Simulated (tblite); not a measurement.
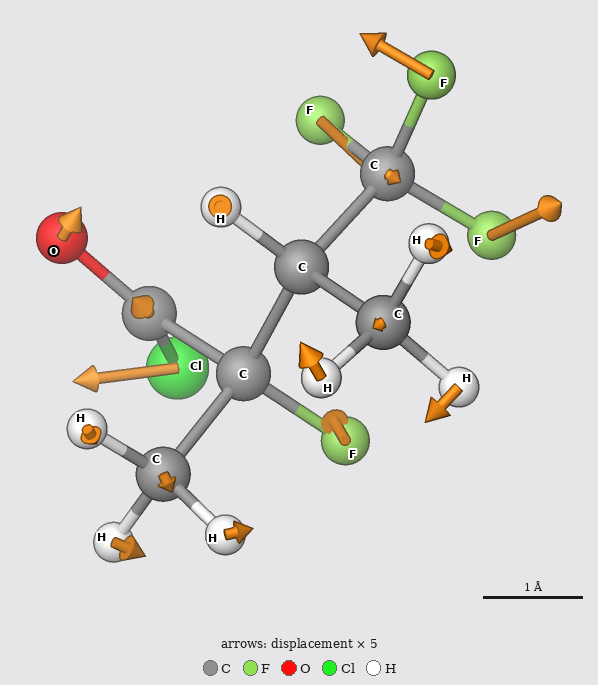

This is a relaxation of C₆H₇ClF₄O. The starting structure is drawn; orange arrows show the displacements, magnified 5 times. The two geometries are superimposed by the best rigid fit.

Style: ball-and-stick. Shown from a free direction.

Level of theory: GFN2-xTB geometry optimisation, gas phase in tblite. 

What did the optimiser do to the structure, and how much energy did it gain?

Answer. The energy falls by 3.77 kcal/mol in 71 geometry steps. An F atom moves most after the best rigid fit: 0.28 Å. Largest moves by element: F 0.28 Å, Cl 0.23 Å, H 0.10 Å, O 0.09 Å, C 0.08 Å. Some distances before and after: C–O 1.225 → 1.188 Å, C–H 1.118 → 1.095 Å, C–F 1.358 → 1.341 Å, C–H 1.101 → 1.088 Å. Bond angles that change, for instance: C–C–H 107.1° → 110.8°, O–C–Cl 125.4° → 122.3°, F–C–C 113.5° → 110.5°.

Timing: the GFN2-xTB geometry optimisation behind this (19 atoms in its input) took 1.1 s of wall time on one thread of Intel Xeon Platinum 8259CL, with a peak memory of 0.18 GiB. The host was shared, so the time is rough.
